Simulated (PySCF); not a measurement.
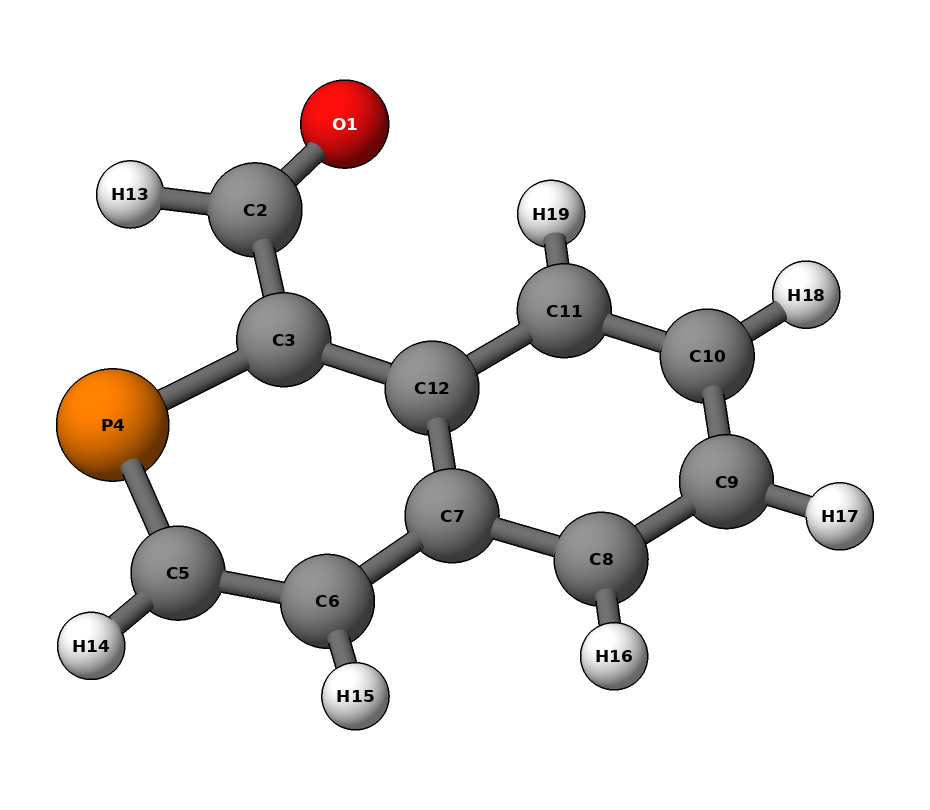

The geometry was computed by an optimisation with GFN2-xTB. No frequency run is at hand to confirm it as a minimum. Level of theory: GIAO PBE0/pcSseg-1 NMR shielding, non-relativistic, gas phase (PySCF 2.14.0). Principal shieldings σ11 ≤ σ22 ≤ σ33, span Ω = σ33 − σ11, skew κ = 3(σiso − σ22)/Ω.

Give the shielding tensors of the O atoms.

```json
{"atom": "O1", "σ11": "−992.1", "σ22": "−352.8", "σ33": "352.4", "σiso": "−330.8", "Ω": "1344.5", "κ": "0.05"}
```

Shieldings and span in ppm.

The geometry is semi-empirical. Around P such bond lengths and angles can be off by a tenth of an ångström or more and by several degrees, and values that hang on the shape move with them.

The PBE0/pcSseg-1 NMR shielding run behind this (19 atoms in its input) took 70 s on one thread of Arm Neoverse V1, with a peak memory of 1.1 GiB. The host was shared, so the time is rough.
